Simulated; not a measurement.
System: LaSb.

```
La Sb
1.0
     6.55002    0.00000    0.00000
     0.00000    6.55002    0.00000
     0.00000    0.00000    6.55002
La Sb
4 4
Cartesian
  3.2750 0.0000 0.0000
  0.0000 3.2750 0.0000
  0.0000 0.0000 3.2750
  3.2750 3.2750 3.2750
  0.0000 0.0000 0.0000
  3.2750 3.2750 0.0000
  3.2750 0.0000 3.2750
  0.0000 3.2750 3.2750
```

Space group Fm-3m; a generated structure, not necessarily the stable one; built by placing these elements on a known structure type.

Method: DFT PBE, scalar-relativistic, plane waves, PAW.

> What can the converged valence pseudo-density and electron localisation function tell about the bonding?

La–Sb (3.28 Å): the density is about 0.19 e/Å³ at the midpoint; the ELF peaks at about 0.60 in the valence shell of Sb, 1.3 Å from its nucleus, and drops to about 0.25 between the two atoms; no localised pair shows between them.

> Metal or insulator at this level of theory?

It is metallic or semimetallic at this level of theory: no gap opens.

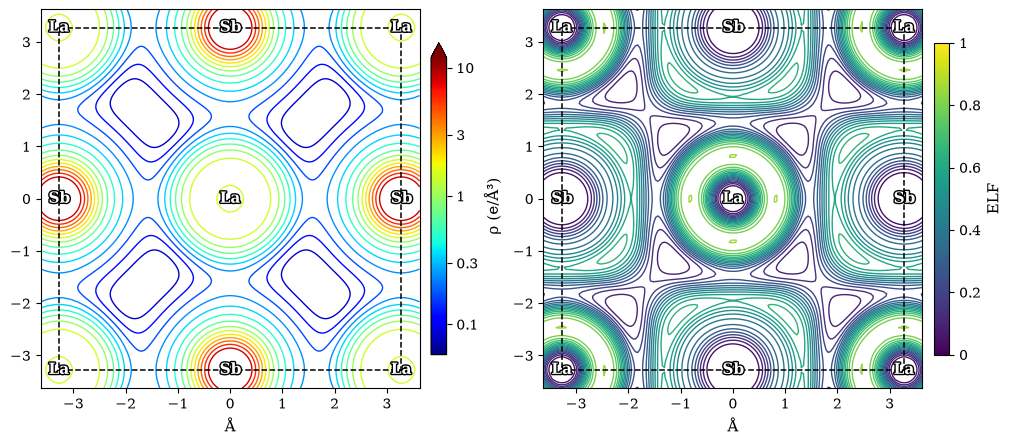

Computed valence pseudo-density and electron localisation function on the (100) plane of the conventional cell, in this order. 

The density is the valence pseudo-density of a PAW calculation; it isn't the true density close to the nuclei.

Cost: the PBE single point behind this (2 atoms in its input) took 3.5 s (wall time) on 2 threads of Arm Neoverse V1, with a peak memory of 0.4 GiB. Launch command: `dft run input.yaml --threads 2 --pin off --max-ram 5120MiB --backend cpu --events-out ev --progress --plain --runs-dir out`. The host was shared, so the time is rough. The program was a development build.
